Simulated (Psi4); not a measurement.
Run report: SiNH$_{4}$F, single-point calculation

System: SiNH$_{4}$F, SMILES N[SiH2]F.
Method: CCSD(T)/6-31G*, RHF (Psi4 1.11).

The geometry comes from this level: PBE0-D4/def2-TZVP.

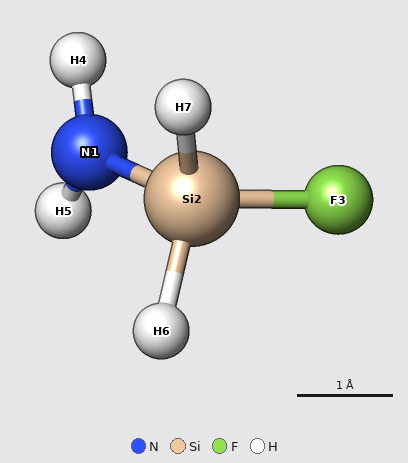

The structure as given in the input (ball-and-stick view, seen at a tilt; atoms are numbered from 1 in the order of the input).

## Input file (run.py)
```python
import psi4

psi4.set_memory(1600000000)
psi4.set_num_threads(1)
psi4.core.set_output_file('run.log', False)

mol = psi4.geometry("""
N     -0.761500     0.339000    -0.625200
Si     0.531100    -0.115700     0.373400
F      0.515100    -1.653900     0.829800
H     -0.786600     0.105100    -1.603600
H     -1.682200     0.513500    -0.258400
H      0.455900     0.676200     1.620700
H      1.789400     0.068000    -0.382300
units angstrom
symmetry c1
""")

psi4.set_options(dict(basis='6-31G*', scf_type='pk', num_frozen_docc=7, guess='sad'))

energy_value = psi4.energy('ccsd(t)', molecule=mol)
print(f'ccsd(t) energy: {energy_value:.10f} Eh')
```

Hardware: 1 thread of Intel Xeon @ 3.00GHz (Skylake/Cascade Lake), 12 GiB of memory available, shared host.

Launched with:
```bash
python run.py
```

## What the program printed
```
=> Loading Basis Set <=

    Name: 6-31G*
    Role: ORBITAL
    Keyword: BASIS

         ---------------------------------------------------------
                                   SCF
                              RHF Reference
                        1 Threads,   1525 MiB Core
         ---------------------------------------------------------

  ==> Geometry <==

    Molecular point group: c1
    Full point group: C1

    Geometry (in Angstrom), charge = 0, multiplicity = 1:

       Center              X                  Y                   Z               Mass
    ------------   -----------------  -----------------  -----------------  -----------------
         N           -0.973099693461     0.777978824204    -0.884057628372    14.003074004430
         SI           0.319500306539     0.323278824204     0.114542371628    27.976926534650
         F            0.303500306539    -1.214921175796     0.570942371628    18.998403162730
         H           -0.998199693461     0.544078824204    -1.862457628372     1.007825032230
         H           -1.893799693461     0.952478824204    -0.517257628372     1.007825032230
         H            0.244300306539     1.115178824204     1.361842371628     1.007825032230
         H            1.577800306539     0.506978824204    -0.641157628372     1.007825032230

  Running in c1 symmetry.

  Rotational constants: A =      0.79383  B =      0.22768  C =      0.19541 [cm^-1]
  Rotational constants: A =  23798.33053  B =   6825.59954  C =   5858.17167 [MHz]
  Nuclear repulsion =  118.587946664010346

  Charge       = 0
  Multiplicity = 1
  Electrons    = 34
  Nalpha       = 17
  Nbeta        = 17

  ==> Algorithm <==

  SCF Algorithm Type is PK.
  DIIS enabled.
  MOM disabled.
  Fractional occupation disabled.
  Guess Type is SAD.
  Energy threshold   = 1.00e-08
  Density threshold  = 1.00e-08
  Integral threshold = 1.00e-12

  ==> Primary Basis <==

  Basis Set: 6-31G*
    Blend: 6-31G*
    Number of shells: 28
    Number of basis functions: 57
    Number of Cartesian functions: 57
    Spherical Harmonics?: false
    Max angular momentum: 2

  ==> Integral Setup <==

  Using in-core PK algorithm.
   Calculation information:
      Number of atoms:                   7
      Number of AO shells:              28
      Number of primitives:             73
      Number of atomic orbitals:        57
      Number of basis functions:        57

      Integral cutoff                 1.00e-12
      Number of threads:                 1

  Performing in-core PK
  Using 2734062 doubles for integral storage.
  We computed 79802 shell quartets total.
  Whereas there are 82621 unique shell quartets.

  ==> DiskJK: Disk-Based J/K Matrices <==

    J tasked:                  Yes
    K tasked:                  Yes
    wK tasked:                  No
    Memory [MiB]:             1144
    Schwarz Cutoff:          1E-12

  Minimum eigenvalue in the overlap matrix is 6.9376380320E-03.
  Reciprocal condition number of the overlap matrix is 1.1662348978E-03.
    Using symmetric orthogonalization.

  ==> Pre-Iterations <==

  SCF Guess: Superposition of Atomic Densities via on-the-fly atomic UHF (no occupation information).

   -------------------------
    Irrep   Nso     Nmo
   -------------------------
     A         57      57
   -------------------------
    Total      57      57
   -------------------------

  ==> Iterations <==

                        Total Energy        Delta E     RMS |[F,P]|

   @RHF iter SAD:  -444.38963558259610   -4.44390e+02   0.00000e+00
   @RHF iter   1:  -445.12376234543331   -7.34127e-01   8.08803e-03 ADIIS/DIIS
   @RHF iter   2:  -445.19519321874463   -7.14309e-02   4.50838e-03 ADIIS/DIIS
   @RHF iter   3:  -445.21887143374630   -2.36782e-02   4.95771e-04 ADIIS/DIIS
   @RHF iter   4:  -445.21951970564038   -6.48272e-04   8.30886e-05 DIIS
   @RHF iter   5:  -445.21953627990490   -1.65743e-05   3.13882e-05 DIIS
   @RHF iter   6:  -445.21953793895420   -1.65905e-06   7.93740e-06 DIIS
   @RHF iter   7:  -445.21953811101127   -1.72057e-07   1.48515e-06 DIIS
   @RHF iter   8:  -445.21953812167555   -1.06643e-08   3.71875e-07 DIIS
   @RHF iter   9:  -445.21953812236740   -6.91841e-10   7.78875e-08 DIIS
   @RHF iter  10:  -445.21953812240491   -3.75167e-11   1.75314e-08 DIIS
   @RHF iter  11:  -445.21953812240599   -1.08002e-12   3.31355e-09 DIIS
  Energy and wave function converged.

  ==> Post-Iterations <==

    Orbital Energies [Eh]
    ---------------------

    Doubly Occupied:

       1A    -68.810578     2A    -26.269782     3A    -15.553343
       4A     -6.160469     5A     -4.267984     6A     -4.267170
       7A     -4.266834     8A     -1.561953     9A     -1.148706
      10A     -0.755786    11A     -0.677220    12A     -0.649332
      13A     -0.641926    14A     -0.640618    15A     -0.531463
      16A     -0.474607    17A     -0.427799

    Virtual:

      18A      0.168934    19A      0.182835    20A      0.242172
      21A      0.256993    22A      0.277945    23A      0.321702
      24A      0.334887    25A      0.415336    26A      0.505684
      27A      0.550688    28A      0.761063    29A      0.828919
      30A      0.865571    31A      0.903072    32A      0.993678
      33A      1.046510    34A      1.188413    35A      1.197994
      36A      1.240636    37A      1.269666    38A      1.324264
      39A      1.407616    40A      1.427666    41A      1.595046
      42A      1.644080    43A      1.657422    44A      1.908824
      45A      1.985927    46A      2.084706    47A      2.156840
      48A      2.165346    49A      2.328727    50A      2.402557
      51A      2.499073    52A      2.692188    53A      2.745856
      54A      3.212036    55A      3.267058    56A      4.116259
      57A      4.533363

    Final Occupation by Irrep:
              A
    DOCC [    17 ]
    NA   [    17 ]
    NB   [    17 ]

  @RHF Final Energy:  -445.21953812240599

   => Energetics <=

    Nuclear Repulsion Energy =            118.5879466640103459
    One-Electron Energy =                -853.4038311463287982
    Two-Electron Energy =                 289.5963463599124452
    Total Energy =                       -445.2195381224059929

Computation Completed

Properties will be evaluated at   0.000000,   0.000000,   0.000000 [a0]

Properties computed using the SCF density matrix

 Multipole Moments:

 ------------------------------------------------------------------------------------
     Multipole            Electronic (a.u.)      Nuclear  (a.u.)        Total (a.u.)
 ------------------------------------------------------------------------------------

 L = 1.  Multiply by 2.5417464519 to convert [e a0] to [Debye]
 Dipole X            :          0.7895898           -1.2795139           -0.4899240
 Dipole Y            :         -3.6323722            4.0745897            0.4422176
 Dipole Z            :          1.6282454           -2.0888265           -0.4605811
 Magnitude           :                                                    0.8048086

 ------------------------------------------------------------------------------------

	total time  =          1 seconds =       0.02 minutes
 MINTS: Wrapper to libmints.

   Calculation information:
      Number of threads:                 1
      Number of atoms:                   7
      Number of AO shells:              28
      Number of SO shells:              28
      Number of primitives:             73
      Number of atomic orbitals:        57
      Number of basis functions:        57

      Number of irreps:                  1
      Integral cutoff                 1.00e-12
      Number of functions per irrep: [  57 ]

 OEINTS: Overlap, kinetic, potential, dipole, and quadrupole integrals
         stored in file 35.

      Computing two-electron integrals...done
      Computed 1320777 non-zero two-electron integrals.
        Stored in file 33.

	Wfn Parameters:
	--------------------
	Wavefunction         = CCSD_T
	Number of irreps     = 1
	Number of MOs        = 57
	Number of active MOs = 50
	AO-Basis             = NONE
	Semicanonical        = false
	Reference            = RHF
	Print Level          = 1

	IRREP	# MOs	# FZDC	# DOCC	# SOCC	# VIRT	# FZVR
	-----	-----	------	------	------	------	------
	 A	   57	    7	    10	    0	    40	    0
	Transforming integrals...
	IWL integrals will be deleted.
	(OO|OO)...
	Presorting SO-basis two-electron integrals.
	Sorting File: SO Ints (nn|nn) nbuckets = 1
	Constructing frozen core operators
	Starting first half-transformation.
	Sorting half-transformed integrals.
	First half integral transformation complete.
	Starting second half-transformation.
	Two-electron integral transformation complete.
	(OO|OV)...
	Starting second half-transformation.
	Two-electron integral transformation complete.
	(OO|VV)...
	Starting second half-transformation.
	Two-electron integral transformation complete.
	(OV|OO)...
	Starting first half-transformation.
	Sorting half-transformed integrals.
	First half integral transformation complete.
	Starting second half-transformation.
	Two-electron integral transformation complete.
	(OV|OV)...
	Starting second half-transformation.
	Two-electron integral transformation complete.
	(OV|VV)...
	Starting second half-transformation.
	Two-electron integral transformation complete.
	(VV|OO)...
	Starting first half-transformation.
	Sorting half-transformed integrals.
	First half integral transformation complete.
	Starting second half-transformation.
	Two-electron integral transformation complete.
	(VV|OV)...
	Starting second half-transformation.
	Two-electron integral transformation complete.
	(VV|VV)...
	Starting second half-transformation.
	Two-electron integral transformation complete.
	Frozen core energy     =   -483.37378140792600

	Size of irrep 0 of <ab|cd> integrals:      2.560 (MW) /     20.480 (MB)
	Total:                                     2.560 (MW) /     20.480 (MB)

	Size of irrep 0 of <ia|bc> integrals:      0.640 (MW) /      5.120 (MB)
	Total:                                     0.640 (MW) /      5.120 (MB)

	Size of irrep 0 of tijab amplitudes:       0.160 (MW) /      1.280 (MB)
	Total:                                     0.160 (MW) /      1.280 (MB)

	Nuclear Rep. energy          =    118.58794666401035
	SCF energy                   =   -445.21953812240599
	One-electron energy          =   -145.84858755552901
	Two-electron energy          =     65.41488417703752
	Reference energy             =   -445.21953812240713

	total time  =          1 seconds =       0.02 minutes
            **************************
            *                        *
            *        CCENERGY        *
            *                        *
            **************************

    Nuclear Rep. energy (wfn)     =  118.587946664010346
    SCF energy          (wfn)     = -445.219538122405993
    Reference energy    (file100) = -445.219538122407130

    Input parameters:
    -----------------
    Wave function   =     CCSD_T
    Reference wfn   =     RHF
    Brueckner       =     No
    Memory (Mbytes) =     1600.0
    Maxiter         =     50
    R_Convergence   =     1.0e-07
    E_Convergence   =     1.0e-06
    Restart         =     Yes
    DIIS            =     Yes
    AO Basis        =     NONE
    ABCD            =     NEW
    Cache Level     =     2
    Cache Type      =     LOW
    Print Level     =     1
    Num. of threads =     1
    # Amps to Print =     10
    Print MP2 Amps? =     No
    Analyze T2 Amps =     No
    Print Pair Ener =     No
    Local CC        =     No
    SCS-MP2         =     False
    SCSN-MP2        =     False
    SCS-CCSD        =     False

MP2 correlation energy -0.4167362501816988
                Solving CC Amplitude Equations
                ------------------------------
  Iter             Energy              RMS        T1Diag      D1Diag    New D1Diag    D2Diag
  ----     ---------------------    ---------   ----------  ----------  ----------   --------
     0        -0.416736250181699    0.000e+00    0.000000    0.000000    0.000000    0.113501
     1        -0.427617661545708    6.098e-02    0.009292    0.022646    0.022646    0.118659
     2        -0.438248014078915    2.046e-02    0.009567    0.021885    0.021885    0.123362
     3        -0.440865991676666    8.973e-03    0.011224    0.026244    0.026244    0.125357
     4        -0.440832410696031    1.967e-03    0.011531    0.026862    0.026862    0.125700
     5        -0.440840244982723    7.249e-04    0.011647    0.027185    0.027185    0.125861
     6        -0.440845468285967    2.439e-04    0.011687    0.027316    0.027316    0.125899
     7        -0.440840403919771    7.250e-05    0.011694    0.027358    0.027358    0.125904
     8        -0.440839599216336    2.130e-05    0.011695    0.027366    0.027366    0.125905
     9        -0.440840124919282    7.598e-06    0.011695    0.027370    0.027370    0.125905
    10        -0.440839894386352    2.226e-06    0.011695    0.027370    0.027370    0.125905
    11        -0.440839914127359    6.695e-07    0.011695    0.027370    0.027370    0.125905
    12        -0.440839888920439    2.407e-07    0.011695    0.027370    0.027370    0.125905
    13        -0.440839888008596    9.413e-08    0.011695    0.027370    0.027370    0.125905

    Iterations converged.

    Largest TIA Amplitudes:
              9   1        -0.0220016276
              6   2         0.0164152741
              5   0         0.0159249861
              4   0        -0.0129596925
              2   5         0.0103195296
              2   8         0.0098166410
              5   3        -0.0095706256
              3   2        -0.0094683049
              5   8         0.0088171645
              4   9        -0.0085725096

    Largest TIjAb Amplitudes:
      6   6  25  25        -0.0297693542
      8   8   5   5        -0.0292667737
      9   9  15  15        -0.0278531740
      3   3  17  17        -0.0266753101
      3   3   4   4        -0.0262727609
      7   7   5   5        -0.0253974032
      8   8   7   7        -0.0233919148
      9   9   1   1        -0.0224678591
      8   8   3   3        -0.0206127833
      3   3   4  17        -0.0204323876

    SCF energy       (wfn)                    = -445.219538122405993
    Reference energy (file100)                = -445.219538122407130

    Opposite-spin MP2 correlation energy      =   -0.311379524476346
    Same-spin MP2 correlation energy          =   -0.105356725705353
    Singles MP2 correlation energy            =   -0.000000000000000
    MP2 correlation energy                    =   -0.416736250181699
      * MP2 total energy                      = -445.636274372588844

    Opposite-spin CCSD correlation energy     =   -0.345923260257344
    Same-spin CCSD correlation energy         =   -0.094916627751252
    Singles CCSD correlation energy           =    0.000000000000000
    CCSD correlation energy                   =   -0.440839888008596
      * CCSD total energy                     = -445.660378010415741

            **************************
            *                        *
            *        CCTRIPLES       *
            *                        *
            **************************

    Wave function   =    CCSD_T
    Reference wfn   =      RHF

    Nuclear Rep. energy (wfn)                =  118.587946664010346
    SCF energy          (wfn)                = -445.219538122405993
    Reference energy    (file100)            = -445.219538122407130
    CCSD energy         (file100)            =   -0.440839888008596
    Total CCSD energy   (file100)            = -445.660378010415741

    Number of ijk index combinations:              220
    Approx. words needed per explicit thread:          256000
    Number of threads for explicit ijk threading:    1

    MKL num_threads set to 1 for explicit threading.

    (T) energy                                =   -0.008164915010603
      * CCSD(T) total energy                  = -445.668542925426323
```

## Standard output
```
ccsd(t) energy: -445.6685429254 Eh
```

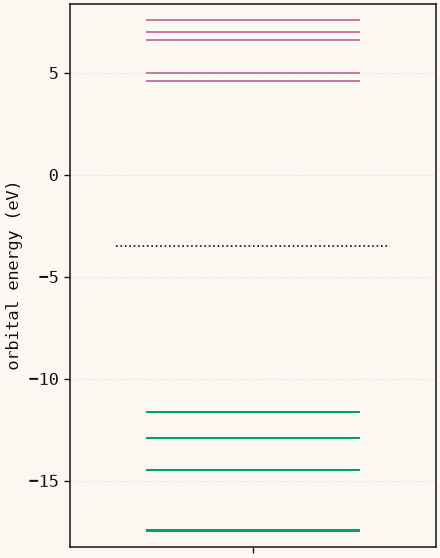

Orbital energies near the frontier (SCF reference); the dotted line parts filled from empty levels, and levels within 0.02 eV of each other stand side by side. Highest filled −11.64 eV, lowest empty 4.60 eV, 16.24 eV apart.

## Results in brief

- outcome: converged
- total energy: −445.668543 hartree
- SCF energy: −445.219538 hartree
- MP2 energy: −445.636274 hartree
- CCSD energy: −445.660378 hartree
- correlation energy: −0.449005 hartree
- (T) correction: −0.008165 hartree
- basis functions: 57
- T1 diagnostic: 0.012
- HOMO of the SCF reference: −11.64 eV
- LUMO of the SCF reference: 4.60 eV
- wall time: 9 s
- peak memory: 0.24 GiB
